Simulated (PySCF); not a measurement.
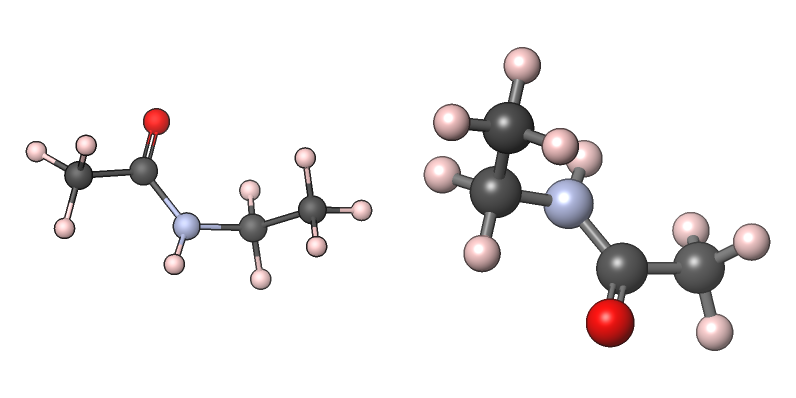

Both panels show the same species. Colours: carbon dark grey, nitrogen light blue, oxygen red, hydrogen pink.

**What is the molecular formula?**

C₄H₉NO, 15 atoms: 4 carbon, 9 hydrogen, 1 nitrogen and 1 oxygen.

**What is the point group of this geometry?**

C1.

**Write the SMILES.**

CCNC(C)=O

**Describe its rings.**

It has no ring.

More results for the same structure follow; atom numbers are the same in all pictures, views and colours differ. Computed geometry: PBE0-D3(BJ)/def2-SVP optimisation. No frequency run is at hand to confirm it as a minimum.

### Spin–spin coupling

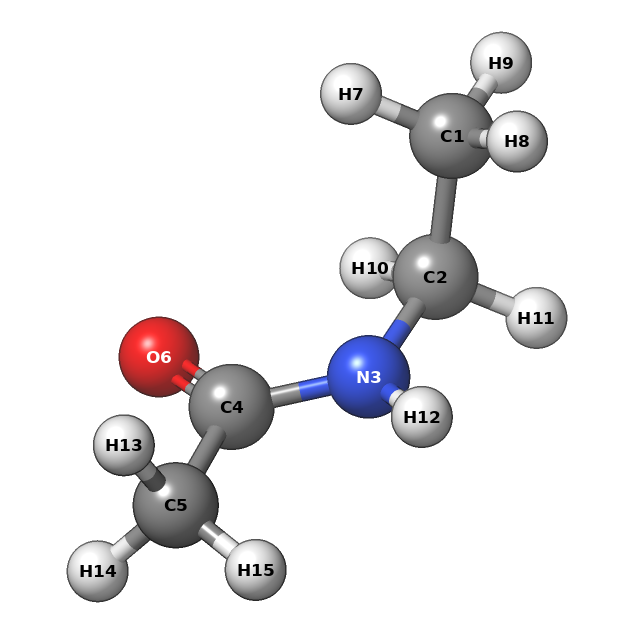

No frequency run is at hand to confirm it as a minimum. Properties computed with B3LYP/pcJ-1 indirect spin-spin coupling, non-relativistic, gas phase (PySCF 2.14.0). Isotopes: 13C, 1H, 15N, 17O.

Give the spin–spin coupling constants of these pairs, with the number of bonds between them: N3/C4, N3/H10, N3/H11, N3/H7.

| pair | bonds apart | J (Hz) |
| --- | --- | --- |
| N3, C4 | 1 | −15.5 |
| N3, H10 | 2 | 1.2 |
| N3, H11 | 2 | −0.7 |
| N3, H7 | 3 | −1.1 |

### Charges

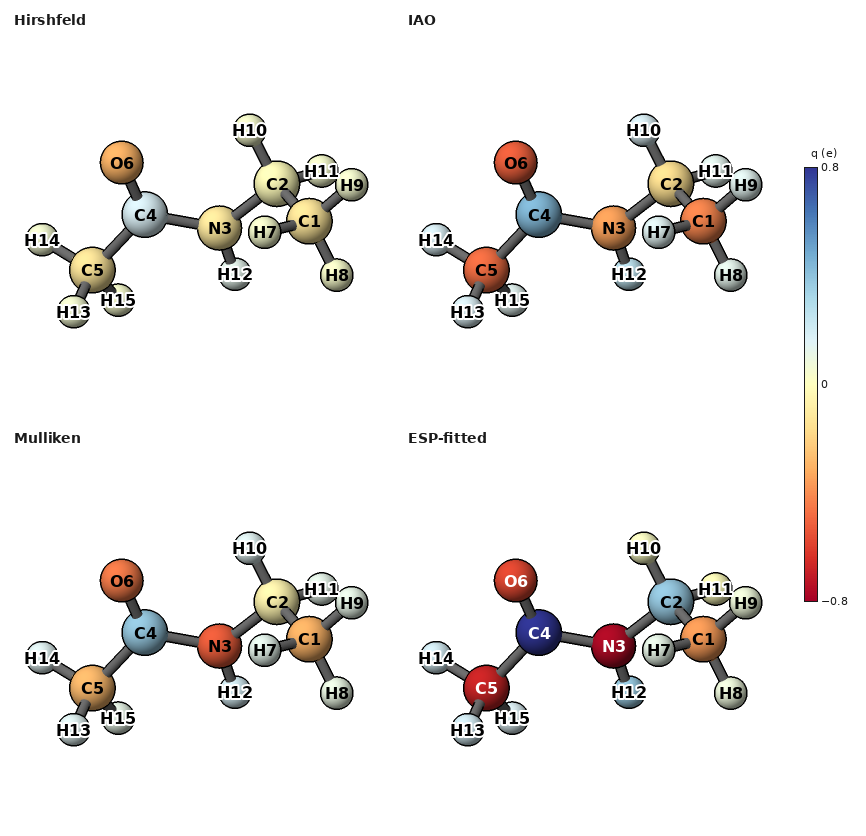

Atomic charges of one calculation by 4 schemes, on one colour scale. No frequency run is at hand to confirm it as a minimum. Method: PBE0/pcSseg-1 (PySCF 2.14.0).

**Which scheme gives the most polar picture (largest mean size of the charges)?**

The ESP-fitted charges are the largest in size here, and the Hirshfeld charges the smallest.

**On which atom do the schemes disagree most?**

On N3 (from −0.76 to −0.11 e).

List the charges (e), one line for each set of equivalent atoms.

```tsv
atom	Hirshfeld	IAO	Mulliken	ESP-fitted
C1	−0.12	−0.42	−0.29	−0.36
C2	−0.02	−0.15	−0.06	0.38
N3	−0.11	−0.34	−0.51	−0.76
C4	0.17	0.43	0.38	0.80
C5	−0.12	−0.47	−0.28	−0.67
O6	−0.30	−0.51	−0.44	−0.57
H7	0.04	0.15	0.13	0.11
H8	0.03	0.13	0.10	0.08
H9	0.05	0.14	0.12	0.08
H10	0.04	0.17	0.14	0.02
H11	0.04	0.14	0.12	−0.01
H12	0.13	0.26	0.19	0.37
H13	0.05	0.17	0.15	0.19
H14	0.05	0.17	0.15	0.19
H15	0.04	0.14	0.12	0.16
```

### NMR shielding

The questions are on isotropic NMR shieldings of the C atoms. No frequency run is at hand to confirm it as a minimum. Level of theory: GIAO ωB97X-D/pcSseg-2 NMR shielding, non-relativistic, gas phase (PySCF 2.14.0).

List the isotropic NMR shieldings of the C atoms.

```csv
atom,σ (ppm)
C1,165.7
C2,148.9
C4,8.1
C5,159.5
```

Mulliken values depend strongly on the basis set and can even reverse the polarity of a bond.

Wall-clock times with 15 atoms in the input: PBE0/pcSseg-1 NMR shielding, 21 s; B3LYP/pcJ-1 indirect spin-spin coupling, 63 s; PBE0-D3(BJ)/def2-SVP geometry optimisation, 95 s; wB97X-D/pcSseg-2 NMR shielding, 1.8 min. They ran on one thread (processor not recorded). Each time covers all that its run computed.
